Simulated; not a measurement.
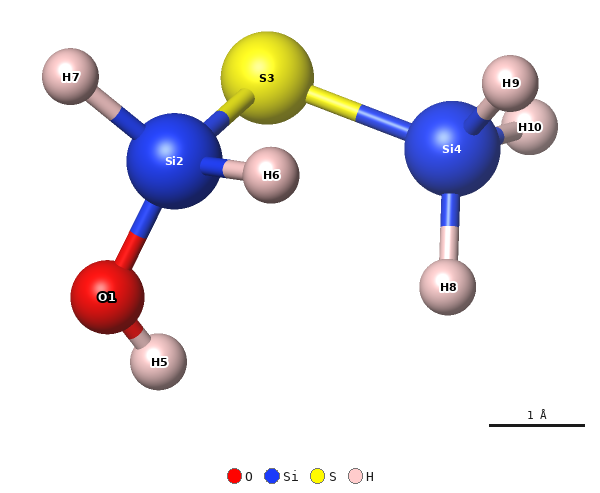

Figure 1. The structure as given in the input (ball-and-stick view, seen at a tilt; atoms are numbered from 1 in the order of the input). Bond lengths as drawn: H–O 0.96 Å, H–Si 1.48 to 1.49 Å, O–Si 1.64 Å and S–Si 2.14 Å.

# Two runs on Si₂H₆SO

System: Si₂H₆SO.
Method of the first run: RKS wB97M-V/def2-SVP.

The geometry comes from this level: PBE0-D4/def2-TZVP. Text and figures count atoms from 1; the logs count them from 0 in places.

### Input, the first run
```yaml
crystal:
  periodic: [false, false, false]
  atoms:
    - {symbol: O, position_ang: [-0.787705, 1.827354, -1.310110]}
    - {symbol: Si, position_ang: [0.445351, 0.756224, -1.169612]}
    - {symbol: S, position_ang: [-0.218557, -1.256489, -0.891952]}
    - {symbol: Si, position_ang: [-0.107333, -1.272604, 1.241468]}
    - {symbol: H, position_ang: [-1.452701, 1.841773, -0.619858]}
    - {symbol: H, position_ang: [1.321771, 1.091103, -0.014933]}
    - {symbol: H, position_ang: [1.177287, 0.825667, -2.449964]}
    - {symbol: H, position_ang: [-0.775716, -0.070900, 1.809364]}
    - {symbol: H, position_ang: [1.298764, -1.301161, 1.713843]}
    - {symbol: H, position_ang: [-0.818162, -2.492268, 1.694756]}
basis:
  gaussian: {orbitals: def2-SVP}
hamiltonian: {xc: {name: wB97M-V}}
output: {orbitals: {seedname: orbitals}}
```

Hardware: 2 CPU threads, shared host.

### Output (the first run)
```
Functional definition: wB97M-V
  parameter omega = 0.3/bohr
  parameter cx = 0.15
  parameter cx01 = 1.007
  parameter cx10 = 0.259
  parameter css00 = 0.443
  parameter css04 = -1.437
  parameter css10 = -4.535
  parameter css20 = -3.390
  parameter css43 = 4.278
  parameter cos00 = 1.000
  parameter cos10 = 1.358
  parameter cos20 = 2.924
  parameter cos21 = -8.812
  parameter cos60 = -1.390
  parameter cos61 = 9.142
  parameter b = 6.0
  parameter c = 0.01
  gx(w, u) = 1 - cx + cx01*u + cx10*w
  gss(w, u) = css00 + css04*u^4 + css10*w + css20*w^2 + css43*w^4*u^3
  gos(w, u) = cos00 + cos10*w + (cos20 + cos21*u)*w^2 + (cos60 + cos61*u)*w^6
  exchange = spin_sum(e_x_unif_sr(omega)*gx(b97_w, b97_u_x)) + cx*exact_x_sr(omega) + exact_x_lr(omega)
  correlation = spin_sum(e_c_pw_mod_same_spin*gss(b97_w, b97_u_same))
      + integral(e_c_pw_mod_opposite_spin*gos(b97_w_opposite, b97_u_opposite)) + vv10(b, c)
928 factors; integrals over basis functions are off by at most 1.2e-3 eV
336 factors; integrals over basis functions are off by at most 6.8e-6 eV
mean field evaluation 1: about -28721.7079 eV, gradient 4.1e1 eV
mean field evaluation 2: about -28721.2733 eV, gradient 4.6e1 eV
mean field evaluation 4: about -28724.8820 eV, gradient 9.8e-1 eV
mean field evaluation 8: about -28724.9218 eV, gradient 2.9e-2 eV
mean field evaluation 16: about -28724.9218 eV, gradient 4.9e-5 eV
mean field -28724.92177508 eV, -1055.6214047831 hartree, gradient 1.3e-5 eV, S^2 0.000000; 0 other end points of the search recorded, 0 dependent functions left out
reference -28724.92181881 eV, -1055.6214063901 hartree; 29, 29 occupied and 69, 69 virtual orbitals, 928 factors
Total energy: -28724.92181881 eV, -1055.6214063901 hartree
```

For the second run the input was changed thus:
```diff
-  gaussian: {orbitals: def2-SVP}
+  gaussian: {orbitals: "def2-QZVPP.json"}
```

What does this change do to the results?

The total energy of the second run is 305.2 kcal/mol lower, which measures the change of settings and not a stability. The HOMO goes from −9.73 to −9.88 eV. The LUMO goes from 2.09 to 1.15 eV. The basis functions go from 98 to 447.

### Output (the second run)
```
Functional definition: wB97M-V
  parameter omega = 0.3/bohr
  parameter cx = 0.15
  parameter cx01 = 1.007
  parameter cx10 = 0.259
  parameter css00 = 0.443
  parameter css04 = -1.437
  parameter css10 = -4.535
  parameter css20 = -3.390
  parameter css43 = 4.278
  parameter cos00 = 1.000
  parameter cos10 = 1.358
  parameter cos20 = 2.924
  parameter cos21 = -8.812
  parameter cos60 = -1.390
  parameter cos61 = 9.142
  parameter b = 6.0
  parameter c = 0.01
  gx(w, u) = 1 - cx + cx01*u + cx10*w
  gss(w, u) = css00 + css04*u^4 + css10*w + css20*w^2 + css43*w^4*u^3
  gos(w, u) = cos00 + cos10*w + (cos20 + cos21*u)*w^2 + (cos60 + cos61*u)*w^6
  exchange = spin_sum(e_x_unif_sr(omega)*gx(b97_w, b97_u_x)) + cx*exact_x_sr(omega) + exact_x_lr(omega)
  correlation = spin_sum(e_c_pw_mod_same_spin*gss(b97_w, b97_u_same))
      + integral(e_c_pw_mod_opposite_spin*gos(b97_w_opposite, b97_u_opposite)) + vv10(b, c)
1624 factors; their error is unknown
377 factors; integrals over basis functions are off by at most 1.1e-5 eV
mean field evaluation 1: about -28734.3103 eV, gradient 4.8e1 eV
mean field evaluation 2: about -28733.2091 eV, gradient 5.6e1 eV
mean field evaluation 4: about -28738.1366 eV, gradient 1.5e0 eV
mean field evaluation 8: about -28738.1562 eV, gradient 1.6e-1 eV
mean field evaluation 16: about -28738.1562 eV, gradient 6.9e-5 eV
mean field -28738.15624347 eV, -1056.1077625254 hartree, gradient 6.9e-5 eV, S^2 0.000000; 0 other end points of the search recorded, 0 dependent functions left out
reference -28738.15631089 eV, -1056.1077650031 hartree; 29, 29 occupied and 418, 418 virtual orbitals, 1624 factors
Total energy: -28738.15631089 eV, -1056.1077650031 hartree
```

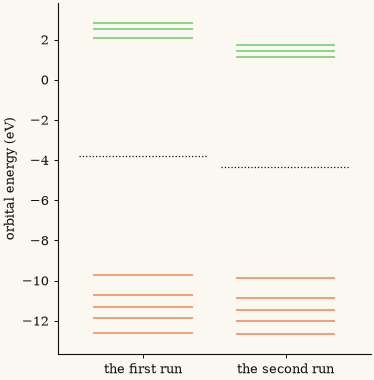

Figure 2. The five highest filled and three lowest empty orbital energies of the two runs; the dotted lines part filled from empty levels. The HOMO–LUMO gap is 11.82 eV in the first run and 11.03 eV in the second run.

### The two runs side by side

| quantity | the first run | the second run |
| --- | --- | --- |
| outcome | converged | converged |
| total energy (hartree) | −1055.621406 | −1056.107765 |
| HOMO (eV) | −9.73 | −9.88 |
| LUMO (eV) | 2.09 | 1.15 |
| basis functions | 98 | 447 |
| wall time (shared host) | 10 s | 49 s |
